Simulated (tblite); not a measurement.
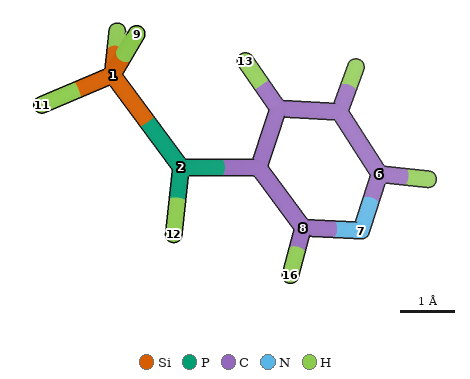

**Figure 1.** The structure as given in the input (stick view, seen at a tilt; atoms are numbered from 1 in the order of the input). Bond lengths as drawn: C–C 1.38 to 1.40 Å, C–H 1.08 Å, C–N 1.31 to 1.33 Å, C–P 1.77 Å, H–P 1.36 Å, H–Si 1.46 to 1.47 Å and P–Si 2.19 Å.

## Saddle-point search, with input and output: C5H8NPSi

The run: saddle-point search of C5H8NPSi, SMILES [SiH3]Pc1cccnc1. Method and program: GFN2-xTB saddle search (eigenvector following) and harmonic vibrations, gas phase (tblite 0.8.0).

**Log**
```
step      E/eV     max force
  0    -596.00835   0.1562
  1    -596.01373   0.2705
  2    -596.01440   0.2803
  3    -596.01204   0.2452
  4    -596.01748   0.3408
  5    -596.02422   0.4284
  6    -596.03346   0.5224
  7    -596.04343   0.6060
  8    -596.05638   0.6919
  9    -596.07069   0.7741
 10    -596.08410   0.8383
 11    -596.09982   0.8969
 12    -596.12010   0.9575
 13    -596.13524   0.9925
 14    -596.15104   1.0222
 15    -596.16881   1.0453
 16    -596.18724   1.0528
 17    -596.20576   1.0524
 18    -596.23206   1.0391
 19    -596.26830   0.9982
 20    -596.32832   0.8781
 21    -596.41150   0.6834
 22    -596.50581   0.4865
 23    -596.56553   0.6108
 24    -596.59747   0.4439
 25    -596.61663   0.4744
 26    -596.65776   0.2665
 27    -596.68054   0.1794
 28    -596.67941   0.1219
 29    -596.67620   0.1363
 30    -596.65716   0.1355
 31    -596.67688   0.1091
 32    -596.69705   0.1096
 33    -596.71335   0.1150
 34    -596.72840   0.0922
 35    -596.74108   0.1189
 36    -596.75498   0.0960
 37    -596.76587   0.1081
 38    -596.77382   0.1096
 39    -596.77828   0.1238
 40    -596.78164   0.1226
 41    -596.77718   0.0573
 42    -596.77092   0.0595
 43    -596.76610   0.1064
 44    -596.76931   0.0244
 45    -596.76718   0.0549
 46    -596.76859   0.0100
 47    -596.76724   0.0146
 48    -596.76602   0.0136
 49    -596.76458   0.0179
 50    -596.76345   0.0153
 51    -596.76240   0.0158
 52    -596.76191   0.0263
 53    -596.76196   0.0079
 54    -596.76195   0.0014
lowest wavenumbers (cm-1): -44.8 111.1 142.7 156.2 239.0 350.2
```

**Trajectory as extended XYZ (Å, eV, eV/Å), 12 frames, from step=0 to step=54**
```
16
Properties=species:S:1:pos:R:3:forces:R:3 step=0 energy=-596.00835
Si   -3.1239    0.5589    0.3684    0.0020  -0.0280   0.0540
P    -1.5396   -0.7366   -0.4047   -0.0010   0.0750  -0.1370
C     0.1989   -0.4357   -0.2430    0.0010  -0.0200   0.0310
C     0.6857    0.7578    0.2966    0.0030  -0.0020   0.0000
C     2.0520    0.9345    0.4007    0.0030   0.0140  -0.0250
C     2.8901   -0.0812   -0.0365    0.0000  -0.0080   0.0220
N     2.4374   -1.2146   -0.5527   -0.0030   0.0100  -0.0110
C     1.1413   -1.3890   -0.6558   -0.0020  -0.0060   0.0180
H    -3.4872    0.1912    1.7431    0.0040   0.0160  -0.0080
H    -2.5866    1.9178    0.3290    0.0040   0.0120  -0.0080
H    -4.2422    0.3559   -0.5439   -0.0070  -0.0070  -0.0080
H    -1.6682   -1.9094   -1.0784   -0.0010  -0.0430   0.0610
H    -0.0008    1.5298    0.6188   -0.0010  -0.0180   0.0230
H     2.4597    1.8478    0.8079   -0.0010  -0.0050   0.0090
H     3.9660    0.0055    0.0303    0.0000   0.0050  -0.0070
H     0.8175   -2.3325   -1.0796   -0.0010   0.0060  -0.0140
16
Properties=species:S:1:pos:R:3:forces:R:3 step=4 energy=-596.01748
Si   -3.1233    0.5583    0.3693    0.0010  -0.0290   0.0480
P    -1.5399   -0.7279   -0.4216   -0.0020   0.1560  -0.3030
C     0.1988   -0.4415   -0.2339   -0.0020  -0.0200   0.0400
C     0.6850    0.7537    0.3026    0.0010  -0.0090   0.0150
C     2.0511    0.9363    0.3974    0.0000   0.0000   0.0020
C     2.8902   -0.0780   -0.0414   -0.0010  -0.0030   0.0050
N     2.4382   -1.2120   -0.5566   -0.0010   0.0020  -0.0020
C     1.1420   -1.3905   -0.6542   -0.0030  -0.0060   0.0150
H    -3.5050    0.1875    1.7360   -0.0090   0.0090   0.0260
H    -2.5758    1.9147    0.3402    0.0020  -0.0160  -0.0040
H    -4.2332    0.3736   -0.5596    0.0110  -0.0120   0.0140
H    -1.6687   -1.9261   -1.0512    0.0030  -0.0650   0.1370
H    -0.0027    1.5214    0.6322    0.0000  -0.0090   0.0130
H     2.4578    1.8505    0.8034   -0.0010  -0.0030   0.0060
H     3.9661    0.0121    0.0200   -0.0010   0.0040  -0.0070
H     0.8193   -2.3323   -1.0825    0.0000   0.0010  -0.0040
16
Properties=species:S:1:pos:R:3:forces:R:3 step=9 energy=-596.07069
Si   -3.1256    0.5537    0.3722    0.0200  -0.0710   0.0860
P    -1.5396   -0.6989   -0.4744    0.0090   0.3260  -0.7020
C     0.1986   -0.4481   -0.2169   -0.0150  -0.0340   0.0730
C     0.6865    0.7477    0.3169   -0.0030  -0.0210   0.0300
C     2.0528    0.9354    0.3991    0.0000  -0.0080   0.0180
C     2.8912   -0.0741   -0.0520   -0.0040  -0.0040   0.0050
N     2.4382   -1.2070   -0.5682   -0.0020  -0.0040   0.0100
C     1.1415   -1.3897   -0.6537   -0.0100  -0.0120   0.0340
H    -3.5387    0.1903    1.7290   -0.0210  -0.0010   0.0690
H    -2.5649    1.9064    0.3466   -0.0020  -0.0480   0.0080
H    -4.2212    0.3866   -0.5796    0.0310  -0.0200   0.0420
H    -1.6647   -1.9549   -0.9903    0.0020  -0.0970   0.3200
H    -0.0004    1.5122    0.6554    0.0000  -0.0070   0.0080
H     2.4601    1.8493    0.8051   -0.0020  -0.0030   0.0040
H     3.9674    0.0199   -0.0010   -0.0020   0.0040  -0.0110
H     0.8187   -2.3288   -1.0881   -0.0010  -0.0020   0.0050
16
Properties=species:S:1:pos:R:3:forces:R:3 step=14 energy=-596.15104
Si   -3.1306    0.5425    0.3809    0.0580  -0.1170   0.0900
P    -1.5371   -0.6625   -0.5376    0.0380   0.4460  -0.9190
C     0.1982   -0.4547   -0.1954   -0.0340  -0.0300   0.0580
C     0.6907    0.7418    0.3330   -0.0070  -0.0240   0.0300
C     2.0576    0.9347    0.3981   -0.0060  -0.0150   0.0300
C     2.8937   -0.0719   -0.0635   -0.0090  -0.0100   0.0120
N     2.4377   -1.2078   -0.5699   -0.0080  -0.0100   0.0270
C     1.1400   -1.3939   -0.6403   -0.0170  -0.0110   0.0440
H    -3.5835    0.1968    1.7292    0.0020  -0.0250   0.0720
H    -2.5608    1.8931    0.3608   -0.0190  -0.0640   0.0180
H    -4.2100    0.3853   -0.5935    0.0400  -0.0150   0.0680
H    -1.6560   -1.9553   -0.9701   -0.0180  -0.1160   0.4570
H     0.0063    1.5061    0.6766   -0.0010  -0.0050   0.0030
H     2.4670    1.8522    0.7939   -0.0050  -0.0090   0.0130
H     3.9703    0.0271   -0.0292   -0.0100   0.0040  -0.0150
H     0.8166   -2.3336   -1.0730   -0.0050  -0.0010   0.0120
16
Properties=species:S:1:pos:R:3:forces:R:3 step=19 energy=-596.26830
Si   -3.1299    0.5258    0.3918    0.1020  -0.1350   0.0400
P    -1.5279   -0.6148   -0.6258    0.0720   0.3900  -0.9160
C     0.1976   -0.4733   -0.1645   -0.0520   0.0210  -0.0260
C     0.6927    0.7224    0.3634   -0.0120  -0.0050   0.0030
C     2.0585    0.9338    0.3954   -0.0080  -0.0180   0.0490
C     2.8954   -0.0654   -0.0804   -0.0180  -0.0150   0.0210
N     2.4405   -1.2099   -0.5667   -0.0170  -0.0190   0.0500
C     1.1422   -1.4056   -0.6188   -0.0310   0.0010   0.0360
H    -3.6501    0.2178    1.7270    0.0740  -0.0750   0.0310
H    -2.5502    1.8740    0.3822   -0.0310  -0.0640   0.0350
H    -4.1901    0.3997   -0.6105    0.0350  -0.0200   0.0870
H    -1.6478   -1.9501   -0.9486   -0.0630  -0.0430   0.5460
H     0.0078    1.4791    0.7219   -0.0010   0.0140  -0.0160
H     2.4648    1.8647    0.7623   -0.0060  -0.0330   0.0550
H     3.9715    0.0481   -0.0745   -0.0210   0.0010  -0.0230
H     0.8249   -2.3464   -1.0541   -0.0230   0.0010   0.0280
16
Properties=species:S:1:pos:R:3:forces:R:3 step=24 energy=-596.59747
Si   -3.0481    0.5059    0.3534   -0.0010   0.0450  -0.0670
P    -1.5116   -0.5457   -0.8792   -0.0160  -0.4130  -0.1620
C     0.1814   -0.4475   -0.2398   -0.0100   0.0940  -0.0690
C     0.6693    0.7162    0.3564   -0.0100   0.0070  -0.0400
C     2.0370    0.9125    0.4444   -0.0130  -0.0030   0.0260
C     2.8782   -0.0670   -0.0611   -0.0060  -0.0070   0.0310
N     2.4311   -1.2099   -0.5571   -0.0320   0.0020   0.0340
C     1.1323   -1.3945   -0.6462   -0.0370   0.0250  -0.0030
H    -3.4770    0.2241    1.7312    0.2020  -0.1340  -0.0770
H    -2.5718    1.8958    0.3067   -0.0590  -0.0450   0.0240
H    -4.1998    0.3280   -0.5410    0.0440   0.0300   0.1070
H    -1.7159   -1.9283   -0.7056    0.0080   0.4110   0.1630
H    -0.0184    1.4627    0.7300   -0.0060   0.0390  -0.0540
H     2.4385    1.8225    0.8658   -0.0100  -0.0420   0.0380
H     3.9526    0.0625   -0.0760   -0.0170  -0.0250   0.0430
H     0.8222   -2.3373   -1.0820   -0.0360   0.0160   0.0060
16
Properties=species:S:1:pos:R:3:forces:R:3 step=29 energy=-596.67620
Si   -3.1319    0.4620    0.2906    0.0510   0.0480   0.0370
P    -1.4937   -0.4247   -0.9519   -0.0330   0.1270  -0.0370
C     0.1976   -0.2834   -0.2911    0.0490  -0.0370  -0.0310
C     0.7679    0.8414    0.3011   -0.0160  -0.0040  -0.0390
C     2.1474    0.8922    0.4533   -0.0330  -0.0370  -0.0230
C     2.9111   -0.1675   -0.0132   -0.0470   0.0330   0.0460
N     2.3768   -1.2664   -0.5235   -0.0550   0.0230   0.0330
C     1.0707   -1.3228   -0.6487   -0.0100   0.0360   0.0070
H    -3.3157   -0.0134    1.6679    0.1090   0.0300  -0.0540
H    -3.0009    1.9247    0.2823    0.0400  -0.1130   0.0190
H    -4.2925    0.0535   -0.5107    0.0460   0.0430   0.0730
H    -1.6803   -1.7285   -0.5342   -0.0290  -0.1310  -0.0190
H     0.1517    1.6669    0.6356   -0.0150  -0.0310  -0.0700
H     2.6246    1.7497    0.9043   -0.0450   0.0040  -0.0010
H     3.9929   -0.1463    0.0139   -0.0270   0.0060   0.0680
H     0.6742   -2.2376   -1.0755    0.0130   0.0040  -0.0090
16
Properties=species:S:1:pos:R:3:forces:R:3 step=34 energy=-596.72840
Si   -3.0274    0.5254    0.2683    0.0220  -0.0070   0.0070
P    -1.5293   -0.6086   -0.9449   -0.0310  -0.0270   0.0190
C     0.1771   -0.3604   -0.3475    0.0120  -0.0040  -0.0220
C     0.6707    0.7532    0.3260   -0.0150  -0.0200  -0.0340
C     2.0420    0.8690    0.5106   -0.0270  -0.0070  -0.0090
C     2.8699   -0.1182   -0.0006   -0.0390  -0.0250   0.0090
N     2.4088   -1.1990   -0.6133   -0.0100   0.0490   0.0440
C     1.1099   -1.3135   -0.7770    0.0060   0.0070   0.0030
H    -3.1213    0.2329    1.7030    0.0840   0.0030  -0.0380
H    -2.8028    1.9612    0.0787    0.0360  -0.0420   0.0120
H    -4.2727    0.1213   -0.3936    0.0410   0.0380   0.0710
H    -1.7068   -1.8417   -0.3235    0.0030   0.0440  -0.0530
H     0.0014    1.5169    0.7010   -0.0190  -0.0150  -0.0510
H     2.4622    1.7187    1.0292   -0.0460  -0.0120  -0.0140
H     3.9480   -0.0501    0.0743   -0.0390  -0.0040   0.0420
H     0.7705   -2.2072   -1.2907    0.0230   0.0230   0.0130
16
Properties=species:S:1:pos:R:3:forces:R:3 step=39 energy=-596.77828
Si   -2.8798    0.5882    0.2337    0.0310  -0.0660  -0.1000
P    -1.5740   -0.7964   -0.9490   -0.0250  -0.0240   0.0930
C     0.1424   -0.4403   -0.4254    0.0250  -0.0260  -0.0200
C     0.5464    0.6460    0.3437    0.0070  -0.0150  -0.0180
C     1.9002    0.8297    0.5829    0.0030  -0.0250  -0.0200
C     2.8004   -0.0722    0.0349   -0.0410  -0.0020   0.0070
N     2.4276   -1.1127   -0.6946   -0.0300   0.0520   0.0390
C     1.1422   -1.2861   -0.9188   -0.0220   0.0230   0.0190
H    -2.7489    0.5088    1.6866    0.0490  -0.0130   0.0960
H    -2.6056    1.9591   -0.1978    0.0180   0.0190  -0.0160
H    -4.2318    0.1967   -0.1565   -0.0210   0.0010   0.0150
H    -1.7295   -1.9114   -0.1217    0.0120   0.0910  -0.0830
H    -0.1818    1.3359    0.7521    0.0270  -0.0230  -0.0320
H     2.2479    1.6601    1.1801   -0.0160  -0.0170  -0.0190
H     3.8677    0.0377    0.1786   -0.0230  -0.0010   0.0150
H     0.8767   -2.1432   -1.5286    0.0070   0.0250   0.0250
16
Properties=species:S:1:pos:R:3:forces:R:3 step=44 energy=-596.76931
Si   -2.8414    0.6174    0.1762   -0.0010   0.0010   0.0040
P    -1.5914   -0.9117   -0.8719   -0.0010   0.0040  -0.0240
C     0.1309   -0.4875   -0.4163   -0.0010   0.0030   0.0020
C     0.5106    0.5580    0.4176    0.0020   0.0070  -0.0030
C     1.8594    0.7855    0.6380   -0.0030   0.0020   0.0010
C     2.7811   -0.0366    0.0094    0.0040   0.0010   0.0040
N     2.4329   -1.0319   -0.7889    0.0000  -0.0090  -0.0010
C     1.1502   -1.2455   -0.9966    0.0050  -0.0020   0.0000
H    -2.6667    0.6918    1.6310    0.0040  -0.0060   0.0070
H    -2.5194    1.9184   -0.4141   -0.0040   0.0050   0.0060
H    -4.2204    0.2391   -0.1212   -0.0030  -0.0040   0.0040
H    -1.7305   -1.9120    0.0841   -0.0010  -0.0060   0.0000
H    -0.2321    1.1860    0.8901   -0.0010   0.0090  -0.0070
H     2.1847    1.5868    1.2839    0.0010   0.0060  -0.0020
H     3.8454    0.1055    0.1430    0.0000  -0.0040   0.0060
H     0.9066   -2.0633   -1.6644   -0.0010  -0.0070   0.0030
16
Properties=species:S:1:pos:R:3:forces:R:3 step=49 energy=-596.76458
Si   -2.8366    0.6250    0.1485    0.0030  -0.0020   0.0010
P    -1.5959   -0.9675   -0.8176    0.0000   0.0000   0.0090
C     0.1291   -0.5070   -0.4016    0.0040  -0.0030  -0.0040
C     0.5060    0.5229    0.4531    0.0010   0.0020  -0.0030
C     1.8544    0.7706    0.6521    0.0040  -0.0040  -0.0050
C     2.7785   -0.0177   -0.0162   -0.0050   0.0020   0.0040
N     2.4331   -0.9966   -0.8356   -0.0050   0.0030   0.0060
C     1.1501   -1.2286   -1.0238   -0.0050   0.0030   0.0050
H    -2.7091    0.7236    1.6074    0.0020  -0.0030  -0.0020
H    -2.4594    1.9060   -0.4531   -0.0040  -0.0020   0.0050
H    -4.2155    0.2771   -0.1855    0.0000  -0.0020   0.0030
H    -1.7250   -1.8993    0.2087    0.0010   0.0080  -0.0160
H    -0.2385    1.1235    0.9579    0.0050   0.0000  -0.0080
H     2.1780    1.5613    1.3120    0.0010   0.0000  -0.0030
H     3.8426    0.1391    0.1027   -0.0020  -0.0020   0.0030
H     0.9082   -2.0325   -1.7090   -0.0010   0.0000   0.0050
16
Properties=species:S:1:pos:R:3:forces:R:3 step=54 energy=-596.76195
Si   -2.8272    0.6337    0.1042    0.0000   0.0000   0.0000
P    -1.6003   -1.0406   -0.7351    0.0000  -0.0010  -0.0010
C     0.1257   -0.5351   -0.3755    0.0000   0.0000   0.0000
C     0.5029    0.4675    0.5114    0.0000   0.0000   0.0000
C     1.8496    0.7452    0.6769    0.0000   0.0000   0.0000
C     2.7718    0.0111   -0.0531    0.0000   0.0000   0.0000
N     2.4259   -0.9405   -0.9032    0.0000   0.0000   0.0000
C     1.1436   -1.2002   -1.0605    0.0000   0.0000   0.0000
H    -2.7546    0.7890    1.5622    0.0000   0.0000   0.0000
H    -2.3839    1.8771   -0.5289    0.0000   0.0000   0.0000
H    -4.2029    0.3129   -0.2675    0.0000   0.0000   0.0000
H    -1.7190   -1.8709    0.3755    0.0000   0.0010   0.0000
H    -0.2405    1.0239    1.0656    0.0000   0.0000   0.0000
H     2.1738    1.5170    1.3585    0.0000   0.0000   0.0000
H     3.8346    0.1910    0.0408    0.0000   0.0000   0.0000
H     0.9005   -1.9812   -1.7711    0.0000   0.0000   0.0000
```

This output came from the following input.

**Input file**
```
{"job": {"xc": "GFN2-xTB", "basis": "xTB", "kind": "saddle"}, "charge": 0, "multiplicity": 1}
Si    -3.123886     0.558904     0.368358
P     -1.539604    -0.736631    -0.404673
C      0.198916    -0.435686    -0.243011
C      0.685684     0.757756     0.296594
C      2.051965     0.934522     0.400690
C      2.890123    -0.081196    -0.036527
N      2.437425    -1.214570    -0.552722
C      1.141271    -1.389027    -0.655834
H     -3.487194     0.191157     1.743101
H     -2.586609     1.917760     0.329024
H     -4.242232     0.355918    -0.543936
H     -1.668223    -1.909410    -1.078445
H     -0.000783     1.529797     0.618783
H      2.459677     1.847752     0.807929
H      3.965972     0.005498     0.030262
H      0.817498    -2.332546    -1.079593
```

The first line tells a small driver script what to run in tblite; the rest is the geometry in Å.

Command:
```bash
OMP_NUM_THREADS=1 python <driver script> task.json out
```

**Key numbers**

| quantity | value |
| --- | --- |
| outcome | converged |
| total energy | −596.7620 eV |
| point group | C1 |
| hardware | 1 CPU thread, shared host |
| wall time | 9.3 s |
| peak memory | 0.2 GiB |

Hardware: one thread of Arm Neoverse V2. The machine was shared with other jobs.
